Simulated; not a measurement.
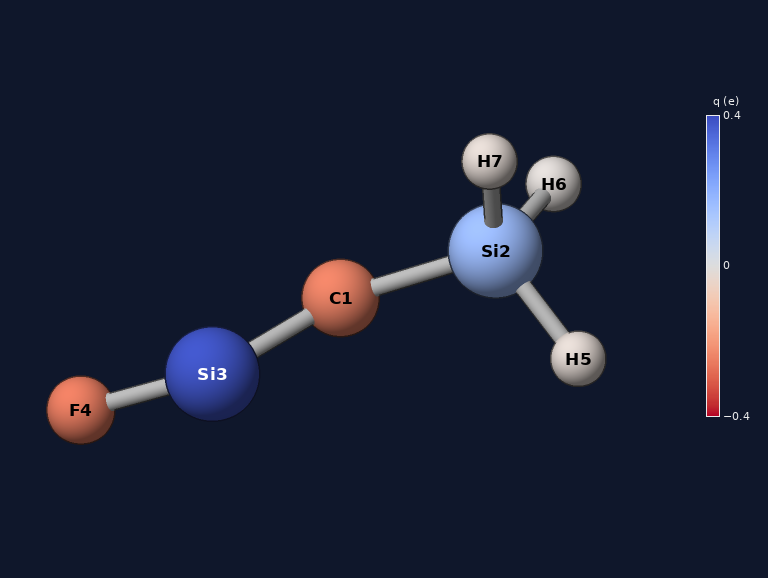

Atoms are coloured by their Mulliken charges. Computed geometry: PBE0-D4/def2-TZVP optimisation. No frequency run is at hand to confirm it as a minimum. Properties computed with RKS PBE0-D4/def2-TZVP.

List the Mulliken charges.

| atom | value (e) |
| --- | --- |
| C1 | −0.24 |
| Si2 | 0.16 |
| Si3 | 0.38 |
| F4 | −0.25 |
| H5 | −0.02 |
| H6 | −0.01 |
| H7 | −0.02 |

Mulliken values depend strongly on the basis set and can even reverse the polarity of a bond.

Timing: the PBE0-D4/def2-TZVP run behind this (7 atoms in its input) needed 21 s of wall time on 2 threads of Intel Xeon Platinum 8375C. The host was shared, so the time is rough. The program was a development build.
